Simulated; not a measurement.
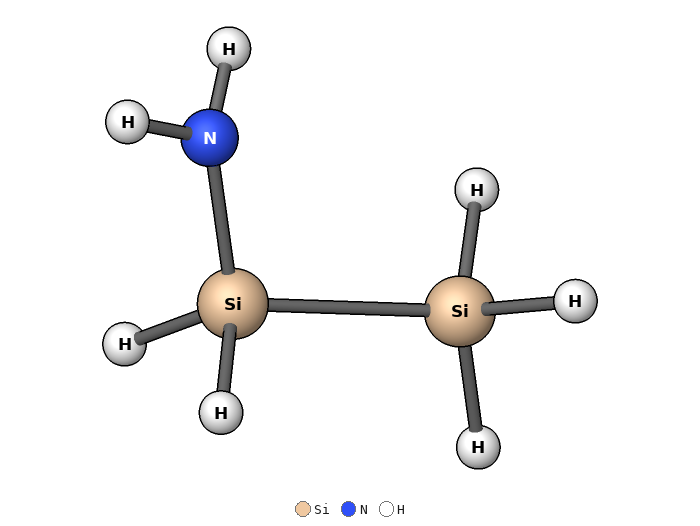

Harmonic vibrations computed with RKS PBE0-D4/def2-TZVP at a stationary point of the same level.

How many imaginary frequencies does it have?

A minimum: no imaginary frequency, and the lowest mode lies at 97 cm⁻¹.

List the wavenumbers.

24 modes: 97, 148, 196, 360, 390, 419, 509, 604, 692, 792, 841, 870, 931, 937, 940, 966, 1585, 2152, 2204, 2209, 2219, 2225, 3598, 3691 cm⁻¹.

Time and hardware: the PBE0-D4/def2-TZVP vibrational analysis behind this (10 atoms in its input) took 34 s on 8 threads of Arm Neoverse V1. The host was shared, and the program was a development build.
